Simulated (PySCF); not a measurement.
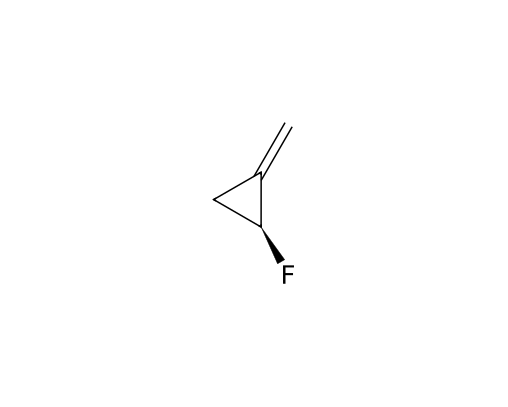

(Drawn from a calculation with PySCF.)

A structural formula.

Q: Give its SMILES.

A: C=C1C[C@@H]1F

Q: Give the formula, hydrogens included.

A: C4H5F.

Q: An optimisation with PBE0-D3(BJ)/def2-SVP gave a structure of which point group?

A: C1.

Cost: the PBE0-D3(BJ)/def2-SVP geometry optimisation behind this (10 atoms in its input) took 11 s on one thread (processor not recorded).
